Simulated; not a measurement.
# Ir4Rh: further runs on a relaxed guess, part 4 of 4

This session takes a relaxed cell of Ir4Rh and sets out to compute bands, density of states and charges, tighten the relaxation, compute its phonons and get its elastic tensor.

DFT PBE, scalar-relativistic, plane waves, PAW.

**6. Elastic constants, atoms relaxed**

The input, input.yaml:

```yaml
crystal:
  lattice:
    - [1.3665701964, 0.7889896708, 11.157482182]
    - [-1.3665701964, 0.7889896708, 11.157482182]
    - [0.0, -1.5779793416, 11.157482182]
  atoms:
    - { symbol: Ir, position: [0.1000962643, 0.1000962643, 0.1000962643] }
    - { symbol: Ir, position: [0.7001137082, 0.7001137082, 0.7001137082] }
    - { symbol: Ir, position: [0.2998862918, 0.2998862918, 0.2998862918] }
    - { symbol: Ir, position: [0.8999037357, 0.8999037357, 0.8999037357] }
    - { symbol: Rh, position: [0.5, 0.5, 0.5] }
basis:
  ecutwfc: 420
kpoints:
  mp_grid: { grid: [18, 18, 18] }
hamiltonian:
  xc: pbe
scf:
  occupations: { method: fermi_dirac, width: 0.15 }
output:
  forces: true
  stress: true
  eigenvalues: true
elastic:
  mode: relaxed_ion
  amplitude: 0.005
  stencil: two_point
```

Command:

```console
> dft run input.yaml --threads 4 --pin off --max-ram 8192MiB --backend cpu --events-out ev --progress --plain --runs-dir out
```

Output:

```text
Warning: RAYON_NUM_THREADS=4 ignored (pool sized by the plan → 4); use --threads N
band count auto-derived: 53 (N_el = 85.0; filled up to band 43; 51 by the electrons, moments and atoms)
Engine: dft, x86_64-unknown-linux-gnu
Pseudopotentials: kind: paw
Pseudopotential: Ir, paw, valence charge 17, recommended cutoff 420 eV (normal), Ir.paw
Pseudopotential: Rh, paw, valence charge 17, recommended cutoff 420 eV (normal), Rh.paw
Functional definition: PBE
  parameter kappa = 0.804
  parameter beta = 0.06672455060314922
  exchange = pbe_x(kappa = kappa, mu = beta*pi^2/3)
  correlation = pbe_c(beta = beta)
Crystal: 5 atoms, lattice volume = 72.181 Å³
Basis set: ecut = 420 eV, 1411 PW (Γ), exchange–correlation on 160×160×160 points (8 copies of the dense FFT grid, shifted against one another)
Bands: 53, of which v1, the nominal top of the filled ones, is band 43 counted from 1 (42 counted from 0)
Symmetry: 12 space group operations
Space group: R-3m (ITA 166), of the structure as read, at distance tolerance 4.2e-5 Å
k-points: 580 of 5832
Non-local potential: Ir, projectors of the file, l = 0: 3, l = 1: 2, l = 2: 2, l = 3: 1
Non-local potential: Rh, projectors of the file, l = 0: 3, l = 1: 2, l = 2: 2, l = 3: 1
PAW form: soft (Blöchl's): semilocal exchange-correlation on the pseudo side does not see the compensation charge
PAW one-centre angular grid: Ir, 590 points (default); XC on 64 Gauss nodes
PAW one-centre angular grid: Rh, 590 points (default); XC on 64 Gauss nodes
Initial density: superposition of atomic densities (neutral atoms: chi_scale 0, normalization atom), corrected by the library's trained network
Initial wavefunctions: pseudopotential atomic-orbital guess
Functional: x = pbe(κ = 0.804, μ = 0.2195149727645171), c = pbe(β = 0.06672455060314922)
SCF iter   1: F=—  HF=-54144.365114 eV  |F-HF|=—  |Δ(HF+E_count)|=         —  Δρ=6.54e-3  dr2=1.49e-1  ethr=1.77e-3  ⟨swp⟩=5.9  Hψ=100837  notcnv=0  defer=106
preconditioner: auto → Kerker (q_TF=auto, 2.804 Å⁻¹)  [metal: Δε(μ)=0.001 eV  Ē_g=8.012 eV  σ=0.150 eV  W_gap=0.00  n_scr=26 (ndim 8)  ℏωp=29.3 eV  f_vac=0.000  D(μ)=5.21/eV (n_scr^D=66)]
SCF iter   2: F=—  HF=-54144.368654 eV  |F-HF|=—  |Δ(HF+E_count)|=   3.54e-3  Δρ=3.35e-3  dr2=4.84e-2  ethr=1.75e-4  ⟨swp⟩=1.0  Hψ=35380  notcnv=0  defer=106
SCF iter   3: F=—  HF=-54144.369209 eV  |F-HF|=—  |Δ(HF+E_count)|=   5.55e-4  Δρ=4.70e-4  dr2=2.58e-3  ethr=5.70e-5  ⟨swp⟩=1.0  Hψ=30456  notcnv=0  defer=106
SCF iter   4: F=—  HF=-54144.369113 eV  |F-HF|=—  |Δ(HF+E_count)|=   9.61e-5  Δρ=1.72e-4  dr2=1.78e-4  ethr=3.03e-6  ⟨swp⟩=1.0  Hψ=30456  notcnv=0  defer=106
SCF iter   5: F=—  HF=-54144.369109 eV  |F-HF|=—  |Δ(HF+E_count)|=   4.16e-6  Δρ=4.90e-5  dr2=6.86e-6  ethr=2.09e-7  ⟨swp⟩=1.0  Hψ=30460  notcnv=0  defer=106
SCF iter   6: F=—  HF=-54144.369089 eV  |F-HF|=—  |Δ(HF+E_count)|=   1.97e-5  Δρ=1.41e-5  dr2=1.84e-7  ethr=8.07e-9  ⟨swp⟩=1.2  Hψ=30935  notcnv=0  defer=106
SCF iter   7: F=—  HF=-54144.369089 eV  |F-HF|=—  |Δ(HF+E_count)|=   5.22e-9  Δρ=5.26e-6  dr2=1.73e-8  ethr=2.16e-10  ⟨swp⟩=2.1  Hψ=41711  notcnv=0  defer=106
SCF iter   8: F=—  HF=-54144.369089 eV  |F-HF|=—  |Δ(HF+E_count)|=  9.46e-10  Δρ=1.00e-6  dr2=2.28e-9  ethr=2.04e-11  ⟨swp⟩=1.0  Hψ=30480  notcnv=0  defer=106
SCF iter   9: F=—  HF=-54144.369089 eV  |F-HF|=—  |Δ(HF+E_count)|=  1.31e-10  Δρ=3.44e-7  dr2=1.62e-10  ethr=2.69e-12  ⟨swp⟩=1.0  Hψ=30466  notcnv=0  defer=106
SCF iter  10: F=—  HF=-54144.369089 eV  |F-HF|=—  |Δ(HF+E_count)|=  7.28e-12  Δρ=1.71e-7  dr2=1.95e-11  ethr=1.90e-13 (applied; sched 1.00e-12)  ⟨swp⟩=1.2  Hψ=30779  notcnv=0  defer=119
SCF iter  11: F=—  HF=-54144.369089 eV  |F-HF|=—  |Δ(HF+E_count)|=  2.18e-11  Δρ=2.33e-8  dr2=4.83e-13  ethr=2.29e-14 (applied; sched 1.00e-12)  ⟨swp⟩=1.5  Hψ=31490  notcnv=0  defer=162
SCF iter  12: F=-54144.369089 eV  HF=-54144.369089 eV  |F-HF|=0.00e0  |Δ(HF+E_count)|=  1.46e-11  Δρ=4.84e-9  dr2=4.42e-14  ethr=1.00e-12  ⟨swp⟩=5.8  Hψ=111247  notcnv=0
SCF 1 converged in 12 iterations: F = -54144.369089 eV  dr2 = 4.42e-14
relax step   1: F+E_penalty+E_count = -54144.36908947 eV  Δ(F+E_penalty+E_count) = +0.000e0 eV  max|allowed force component| = 5.248e-4 eV/Å  Δτ_max = 0.0000 Å  (12 SCF iters, accepted)
[... from here on, the SCF cycles and remarks between the steps are left out ...]
relax step   2: F+E_penalty+E_count = -54144.36908947 eV  Δ(F+E_penalty+E_count) = -2.656e-9 eV  max|allowed force component| = 4.659e-4 eV/Å  Δτ_max = 0.0000 Å  (10 SCF iters, accepted)
relax step   3: F+E_penalty+E_count = -54144.36908948 eV  Δ(F+E_penalty+E_count) = -1.024e-8 eV  max|allowed force component| = 3.149e-5 eV/Å  Δτ_max = 0.0000 Å  (10 SCF iters, accepted)
relax step   1: F+E_penalty+E_count = -54144.36553696 eV  Δ(F+E_penalty+E_count) = +0.000e0 eV  max|allowed force component| = 5.401e-3 eV/Å  Δτ_max = 0.0000 Å  (12 SCF iters, accepted)
relax step   2: F+E_penalty+E_count = -54144.36553911 eV  Δ(F+E_penalty+E_count) = -2.143e-6 eV  max|allowed force component| = 7.096e-4 eV/Å  Δτ_max = 0.0005 Å  (8 SCF iters, accepted)
relax step   3: F+E_penalty+E_count = -54144.36553914 eV  Δ(F+E_penalty+E_count) = -3.296e-8 eV  max|allowed force component| = 1.397e-5 eV/Å  Δτ_max = 0.0000 Å  (11 SCF iters, accepted)
relax step   1: F+E_penalty+E_count = -54144.36566052 eV  Δ(F+E_penalty+E_count) = +0.000e0 eV  max|allowed force component| = 5.414e-3 eV/Å  Δτ_max = 0.0000 Å  (12 SCF iters, accepted)
relax step   2: F+E_penalty+E_count = -54144.36566275 eV  Δ(F+E_penalty+E_count) = -2.224e-6 eV  max|allowed force component| = 1.681e-4 eV/Å  Δτ_max = 0.0004 Å  (8 SCF iters, accepted)
relax step   3: F+E_penalty+E_count = -54144.36566275 eV  Δ(F+E_penalty+E_count) = -7.269e-9 eV  max|allowed force component| = 1.559e-5 eV/Å  Δτ_max = 0.0000 Å  (10 SCF iters, accepted)
relax step   1: F+E_penalty+E_count = -54144.36542830 eV  Δ(F+E_penalty+E_count) = +0.000e0 eV  max|allowed force component| = 2.017e-2 eV/Å  Δτ_max = 0.0000 Å  (12 SCF iters, accepted)
relax step   2: F+E_penalty+E_count = -54144.36545445 eV  Δ(F+E_penalty+E_count) = -2.615e-5 eV  max|allowed force component| = 3.375e-3 eV/Å  Δτ_max = 0.0015 Å  (9 SCF iters, accepted)
relax step   3: F+E_penalty+E_count = -54144.36545515 eV  Δ(F+E_penalty+E_count) = -7.016e-7 eV  max|allowed force component| = 2.602e-5 eV/Å  Δτ_max = 0.0002 Å  (8 SCF iters, accepted)
relax step   1: F+E_penalty+E_count = -54144.36552676 eV  Δ(F+E_penalty+E_count) = +0.000e0 eV  max|allowed force component| = 1.925e-2 eV/Å  Δτ_max = 0.0000 Å  (13 SCF iters, accepted)
relax step   2: F+E_penalty+E_count = -54144.36555350 eV  Δ(F+E_penalty+E_count) = -2.675e-5 eV  max|allowed force component| = 1.886e-3 eV/Å  Δτ_max = 0.0013 Å  (9 SCF iters, accepted)
relax step   3: F+E_penalty+E_count = -54144.36555375 eV  Δ(F+E_penalty+E_count) = -2.497e-7 eV  max|allowed force component| = 9.386e-6 eV/Å  Δτ_max = 0.0001 Å  (7 SCF iters, accepted)
relax step   1: F+E_penalty+E_count = -54144.36803591 eV  Δ(F+E_penalty+E_count) = +0.000e0 eV  max|allowed force component| = 8.697e-3 eV/Å  Δτ_max = 0.0000 Å  (10 SCF iters, accepted)
relax step   2: F+E_penalty+E_count = -54144.36805300 eV  Δ(F+E_penalty+E_count) = -1.709e-5 eV  max|allowed force component| = 9.513e-4 eV/Å  Δτ_max = 0.0020 Å  (8 SCF iters, accepted)
relax step   3: F+E_penalty+E_count = -54144.36805314 eV  Δ(F+E_penalty+E_count) = -1.393e-7 eV  max|allowed force component| = 4.437e-5 eV/Å  Δτ_max = 0.0001 Å  (11 SCF iters, accepted)
relax step   1: F+E_penalty+E_count = -54144.36804369 eV  Δ(F+E_penalty+E_count) = +0.000e0 eV  max|allowed force component| = 8.622e-3 eV/Å  Δτ_max = 0.0000 Å  (10 SCF iters, accepted)
relax step   2: F+E_penalty+E_count = -54144.36806124 eV  Δ(F+E_penalty+E_count) = -1.754e-5 eV  max|allowed force component| = 8.854e-4 eV/Å  Δτ_max = 0.0020 Å  (8 SCF iters, accepted)
relax step   3: F+E_penalty+E_count = -54144.36806132 eV  Δ(F+E_penalty+E_count) = -8.172e-8 eV  max|allowed force component| = 5.756e-5 eV/Å  Δτ_max = 0.0001 Å  (11 SCF iters, accepted)
relax step   4: F+E_penalty+E_count = -54144.36806132 eV  Δ(F+E_penalty+E_count) = -2.110e-10 eV  max|allowed force component| = 4.139e-7 eV/Å  Δτ_max = 0.0000 Å  (10 SCF iters, accepted)
iter 1 solved again at ethr=1.00e-12 eV; its pass at ethr=3.10e-3 eV (dr2=2.83e-11 eV) is discarded
SCF iter   1: F=—  HF=-54144.368069 eV  |F-HF|=—  |Δ(HF+E_count)|=         —  Δρ=3.85e-7  dr2=3.06e-11  ethr=1.00e-12  ⟨swp⟩=2.2  Hψ=307547  notcnv=0
SCF iter   2: F=—  HF=-54144.368061 eV  |F-HF|=—  |Δ(HF+E_count)|=   7.32e-6  Δρ=1.73e-7  dr2=4.89e-12  ethr=3.60e-14 (applied; sched 1.00e-12)  ⟨swp⟩=3.0  Hψ=213223  notcnv=0
SCF iter   3: F=—  HF=-54144.368061 eV  |F-HF|=—  |Δ(HF+E_count)|=  1.46e-11  Δρ=1.18e-7  dr2=2.42e-12  ethr=5.75e-15 (applied; sched 1.00e-12)  ⟨swp⟩=1.0  Hψ=82150  notcnv=0
SCF iter   4: F=—  HF=-54144.368061 eV  |F-HF|=—  |Δ(HF+E_count)|=  7.28e-12  Δρ=5.93e-8  dr2=7.02e-13  ethr=2.85e-15 (applied; sched 1.00e-12)  ⟨swp⟩=1.0  Hψ=82150  notcnv=0
SCF iter   5: F=—  HF=-54144.368061 eV  |F-HF|=—  |Δ(HF+E_count)|=  7.28e-12  Δρ=4.80e-8  dr2=4.68e-13  ethr=8.26e-16 (applied; sched 1.00e-12)  ⟨swp⟩=1.0  Hψ=82150  notcnv=0
SCF iter   6: F=—  HF=-54144.368061 eV  |F-HF|=—  |Δ(HF+E_count)|=  7.28e-12  Δρ=3.33e-8  dr2=2.28e-13  ethr=5.51e-16 (applied; sched 1.00e-12)  ⟨swp⟩=1.0  Hψ=82150  notcnv=0
SCF iter   7: F=—  HF=-54144.368061 eV  |F-HF|=—  |Δ(HF+E_count)|=  2.18e-11  Δρ=2.90e-8  dr2=1.73e-13  ethr=2.68e-16 (applied; sched 1.00e-12)  ⟨swp⟩=1.0  Hψ=82150  notcnv=0
SCF iter   8: F=—  HF=-54144.368061 eV  |F-HF|=—  |Δ(HF+E_count)|=  7.28e-12  Δρ=2.40e-8  dr2=1.18e-13  ethr=2.04e-16 (applied; sched 1.00e-12)  ⟨swp⟩=1.0  Hψ=82150  notcnv=0
iter 9 did not close the SCF: its close was put off for the readings that it lacked (scf_convergence_deferred on its scf_iter line)
SCF iter   9: F=-54144.368061 eV  HF=-54144.368061 eV  |F-HF|=1.46e-11  |Δ(HF+E_count)|=  7.28e-12  Δρ=1.52e-8  dr2=4.73e-14  ethr=1.39e-16 (applied; sched 1.00e-12)  ⟨swp⟩=1.0  Hψ=82150  notcnv=0
iter 10 did not close the SCF: its close was put off for the readings that it lacked (scf_convergence_deferred on its scf_iter line)
SCF iter  10: F=-54144.368061 eV  HF=-54144.368061 eV  |F-HF|=0.00e0  |Δ(HF+E_count)|=  7.28e-12  Δρ=2.04e-10  dr2=3.10e-17  ethr=1.18e-16 (applied; sched 1.00e-12)  ⟨swp⟩=1.0  Hψ=82150  notcnv=0
iter 11 did not close the SCF: its close was put off for the readings that it lacked (scf_convergence_deferred on its scf_iter line)
SCF iter  11: F=-54144.368061 eV  HF=-54144.368061 eV  |F-HF|=2.18e-11  |Δ(HF+E_count)|=  7.28e-12  Δρ=1.20e-10  dr2=1.33e-17  ethr=1.18e-16 (applied; sched 1.00e-12)  ⟨swp⟩=1.0  Hψ=82150  notcnv=0
iter 12 did not close the SCF: its close was put off for the readings that it lacked (scf_convergence_deferred on its scf_iter line)
SCF iter  12: F=-54144.368061 eV  HF=-54144.368061 eV  |F-HF|=3.64e-11  |Δ(HF+E_count)|=    0.00e0  Δρ=5.58e-11  dr2=4.79e-18  ethr=1.18e-16 (applied; sched 1.00e-12)  ⟨swp⟩=1.0  Hψ=82150  notcnv=0
SCF iter  13: F=-54144.368061 eV  HF=-54144.368061 eV  |F-HF|=7.28e-12  |Δ(HF+E_count)|=  1.46e-11  Δρ=1.90e-11  dr2=6.59e-19  ethr=1.00e-12  ⟨swp⟩=1.0  Hψ=170500  notcnv=0
SCF 29 converged in 13 iterations: F = -54144.368061 eV  dr2 = 6.59e-19
SCF converged after 13 iterations
Free energy (F): -54144.369089 eV
Harris-Foulkes:  -54144.369089 eV  (|F-HF|=1.46e-11)
Internal energy: -54143.976461 eV  (E = F + TS)
E sigma→0 (E₀):  -54144.172775 eV
Entropy (-TS):   -0.392628 eV (-78.526 meV/atom)
Fermi energy:    24.310534 eV
--- Per-component energies (eV) ---
  E_band       = -472.827279
  E_kinetic    = 3062.084572
  E_local      = -5970.151221  (includes V_loc(G=0)·N_el)
  E_nonlocal   = 644.785520
  E_hartree    = 2233.173814
  E_xc         = -1292.919944
  E_vxc        = -1477.822248  (∫ρ·V_xc dr)
  E_paw        = -40480.169032  (= ΣΔE_a)
  E_vpaw       = -1198.072617  (= ΣTr[D̂ρ^β])
  E_aug_tail   = 0.001087  (compensation charges beyond the density's cutoff)
  E_ewald      = -12340.781258
  E_smearing   = -0.392628  (= −TS)
  E_closure    = 0.000000  (closes the sum)
  Σ components = -54144.369089   (vs F -54144.369089, Δ=0.00e0)
--- Forces (eV/Å), atoms counted from 1 ---
  atom   1  Ir     0.00000000    -0.00000000    -0.00003149
  atom   2  Ir     0.00000000    -0.00000000     0.00000027
  atom   3  Ir     0.00000000     0.00000000    -0.00000027
  atom   4  Ir    -0.00000000     0.00000000     0.00003149
  atom   5  Rh    -0.00000000     0.00000000    -0.00000000
  max |Σ_I F_I| component: 1.16e-18 eV/Å
--- Stress (GPa, compression-positive) ---
       -0.002402       0.000000       0.000000
        0.000000      -0.002402      -0.000000
        0.000000      -0.000000      -0.002856
  P = ⅓ Tr σ = -0.0026 GPa (-0.026 kbar)
--- Band table (eV; the first three rows and the last of 580) ---
  k-point 0: bands = ["-68.4659", "-68.4374", "-68.3468", "-68.3461", "-54.5173", "-25.6173", "-25.3960", "-25.1395", "-25.0633", "-25.0633", "-25.0197", "-25.0163", "-25.0163", "-24.9330", "-24.9330", "-24.9299", "-24.9299", "-22.4356", "-22.1191", "-22.1191", "13.7787", "15.1110", "15.7928", "16.4931", "17.8233", "20.1707", "20.2352", "20.6248", "20.6248", "20.6939", "20.6939", "20.8264", "20.8264", "20.8800", "21.1036", "21.1036", "21.4526", "21.4526", "22.4668", "22.7095", "23.1063", "23.1063", "23.1974", "23.1974", "23.2313", "23.2313", "24.6539", "24.6539", "24.8053", "24.8053", "33.3940", "33.5563", "38.2402"]
[... 3 lines left out ...]
--- Elastic constants: 3 strain directions × 2 members + reference (group order 12) ---
  dense FFT box of the reference and of every strained cell: 80×80×80
  strains applied: 11, 33, 23; error gains: componentwise 1.00 (the most a stress slope's error grows in a printed constant), spectral 1.41 (1 for all six strains in a standard setting)
  reference relaxed by the batch: 3 steps; max|allowed force component| 5.25e-4 eV/Å at the deck's positions, 3.15e-5 at the last accepted step, 3.15e-5 by the solve of record
  largest displacement 2.3e-5 Å; the constants are those of the deck's cell at these positions:
  atoms:
    - { symbol: Ir, position: [0.10009643869437186, 0.10009643869437186, 0.10009643869437186] }
    - { symbol: Ir, position: [0.7001130198275418, 0.7001130198275418, 0.7001130198275418] }
    - { symbol: Ir, position: [0.29988698017245824, 0.29988698017245824, 0.29988698017245824] }
    - { symbol: Ir, position: [0.899903561305628, 0.899903561305628, 0.899903561305628] }
    - { symbol: Rh, position: [0.5, 0.5, 0.5] }
  C = ∂σ_k/∂η_j (tension-positive GPa; Voigt order 11 22 33 23 13 12):
       619.073    194.143    164.808    -35.830      0.000      0.000
       194.143    619.073    164.808     35.830      0.000      0.000
       164.784    164.784    636.529     -0.000      0.000      0.000
       -35.843     35.843      0.000    183.115      0.000      0.000
         0.000     -0.000     -0.000      0.000    183.115    -35.843
        -0.000     -0.000     -0.000      0.000    -35.830    212.465
  reference stress σ⁰ (GPa):      0.002      0.002      0.003      0.000     -0.000     -0.000
  C* (energy form; C + prestress term) asymmetry max|C*_kj − C*_jk| = 2.377e-2 GPa — a small one proves nothing (zero by symmetry where the batch's group is 432, −43m or m−3m); a large one is finite-difference/SCF noise where every solve meets its electron count
  moduli (Voigt/Reuss/Hill, GPa): K = 324.68/324.66/324.67   G = 205.80/198.14/201.97   E = 501.85   ν = 0.242
  mechanically stable: yes (min eigenvalue of sym C = 159.07 GPa)
  strain η (Voigt 11):  stress-route row diagonal C_11 = 619.07 GPa, energy-path curvature d²(F+E_count+ΔE)/dδ²/Ω₀ = 618.97 GPa
         δ    σ_11 (GPa)             F (eV)   n_scf  n_hpsi   n_pw
    -5.000e-3      -3.1784      -54144.3655391      13  1532558   1433   relax 3 steps, max|allowed force component| 1.40e-5 eV/Å
     5.000e-3       3.0123      -54144.3656628      13  1532306   1446   relax 3 steps, max|allowed force component| 1.56e-5 eV/Å
  strain η (Voigt 33):  stress-route row diagonal C_33 = 636.53 GPa, energy-path curvature d²(F+E_count+ΔE)/dδ²/Ω₀ = 636.50 GPa
         δ    σ_33 (GPa)             F (eV)   n_scf  n_hpsi   n_pw
    -5.000e-3      -3.2535      -54144.3654552      13  573801   1430   relax 3 steps, max|allowed force component| 2.60e-5 eV/Å
     5.000e-3       3.1118      -54144.3655538      14  614846   1446   relax 3 steps, max|allowed force component| 9.39e-6 eV/Å
  strain η (Voigt 23):  stress-route row diagonal C_44 = 183.11 GPa, energy-path curvature d²(F+E_count+ΔE)/dδ²/Ω₀ = 183.13 GPa
         δ    σ_23 (GPa)             F (eV)   n_scf  n_hpsi   n_pw
    -5.000e-3      -0.9213      -54144.3680531      13  1533012   1440   relax 3 steps, max|allowed force component| 4.44e-5 eV/Å
     5.000e-3       0.9098      -54144.3680613      13  1532786   1438   relax 4 steps, max|allowed force component| 4.14e-7 eV/Å
```

Wall time 18 min (4 threads of Intel Xeon 6975P-C (Granite Rapids), shared host); peak memory 4.7 GiB.

What follows for a polycrystal (Hill averages; density 20.055 g/cm³):

| quantity | value |
| --- | --- |
| bulk modulus B | 324.7 GPa |
| shear modulus G | 202.0 GPa |
| B/G | 1.61 |
| universal anisotropy index | 0.19 |
| sound speeds v_l, v_t | 5442, 3173 m/s |
| Debye temperature Θ | 430 K |

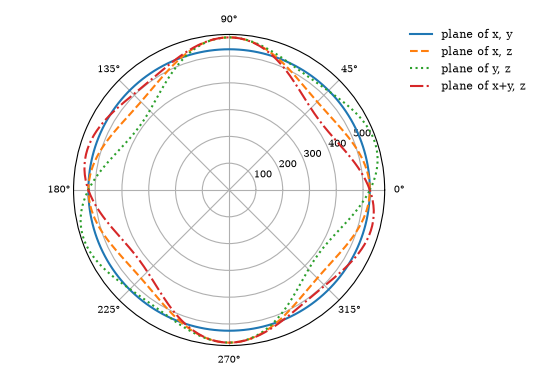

Young's modulus (GPa, as the radius) by direction in planes through the Cartesian axes; the angle runs from the first direction named to the second, and planes that repeat another are left out.

**7. Summary of results**

This closing draws on all 4 parts.

| quantity | value |
| --- | --- |
| gap | none (metal) |
| states at the Fermi level | 5.40 per eV per cell |
| Bader charges | Ir -0.04 to +0.01, Rh +0.07 e |
| C11, C12, C44 (relaxed-ion) | 619, 194, 183 GPa |
| C33, C13, C66 (relaxed-ion) | 637, 165, 212 GPa |
| B, G, E (Hill) (relaxed-ion) | 325, 202, 502 GPa |
| Poisson ratio (relaxed-ion) | 0.24 |
| Debye temperature | 430 K |

It comes out metallic. Of the projected weight within 0.25 eV of the Fermi level, the largest part is Ir 5d (73 %). Charge transfer between the atoms is small (Bader charges up to 0.1 e). The tensor is positive definite (least eigenvalue 159 GPa), so the crystal resists every homogeneous strain. By Pugh's rule of thumb B/G = 1.61 (under 1.75) points to a brittle solid; Young's modulus ranges from about 410 to 572 GPa with direction. Spin-orbit coupling is left out, which matters for the bands of Ir.
